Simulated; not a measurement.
# Charge states of H_i in C

An H interstitial, placed behind a C atom, on its antibonding side (H_i) in C (Fd3̄m), in a supercell of 128 atoms, by PBEsol. Formation energies are given with chemical potentials of the pure elements. Each straight piece belongs to one charge state, whose charge is the slope; dots mark the transition levels.

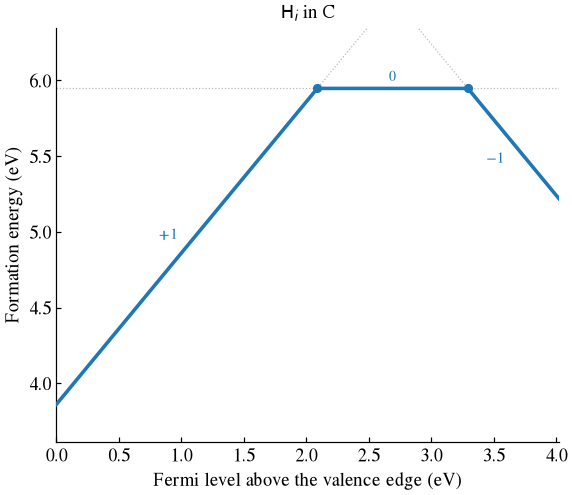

**Which charge state is the lowest with the Fermi level 3.2 eV above the valence edge, and what does the defect cost there?** 0, at 5.95 eV.

**Where is the level ε(0/−1)?** 3.29 eV above the valence edge, which is 0.73 eV below the conduction edge.

Charge states from +1 to −1 were run. Only this site was run; in some charge states another one may be lower. Charged states carry corrections for the periodic images and the potential's zero, of up to 0.41 eV. The gap of 4.02 eV is that of PBEsol, which is as a rule too small; with a hybrid functional levels can move by an eV or more too. The chemical potential of H is that of the pure element; where a compound with the host's elements holds it more firmly, the true limit is lower, which raises all these energies alike and leaves the levels alone.

Values given without a source come from calculations.

Wall times in the study that this comes from, which may hold more runs than are used here, all on 4 threads of Arm Neoverse V2, shared host:

| run | level | formula | atoms | charge | k-mesh | cutoff | runs | wall time |
| --- | --- | --- | --- | --- | --- | --- | --- | --- |
| relaxation of atoms | PBEsol | HC128 | 129 | -1 | 1×1×1 | 420 eV | 1 | 88 s |
| relaxation of atoms | PBEsol, spin-polarised | HC128 | 129 | 0 | 1×1×1 | 420 eV | 1 | 2.4 min |
| relaxation of atoms | PBEsol | HC128 | 129 | +1 | 1×1×1 | 420 eV | 1 | 2.7 min |
| relaxation of atoms and bands | PBEsol | C | 2 | 0 | 4×4×4 | 420 eV | 1 | 0.59 s |
| SCF, from a saved state | PBEsol | HC128 | 129 | -1 | 2×2×2 | 420 eV | 1 | 79 s |
| SCF, from a saved state | PBEsol, spin-polarised | HC128 | 129 | 0 | 2×2×2 | 420 eV | 2 | 3.3 to 3.6 min each |
| SCF and fields at the nuclei, from a saved state | PBEsol, spin-polarised | HC128 | 129 | 0 | 2×2×2 | 420 eV | 1 | 3.6 min |
| SCF, from a saved state | PBEsol | HC128 | 129 | +1 | 2×2×2 | 420 eV | 1 | 1.8 min |
| SCF and bands | PBEsol | C | 2 | 0 | 8×8×8 | 420 eV | 1 | 0.56 s |
| place-levels (post-processing) | PBEsol | HC128 | 129 | 0 | – | – | 1 | 0.46 s |

Each time is that of one step. Some steps read the files of earlier runs, which need not all be listed here.
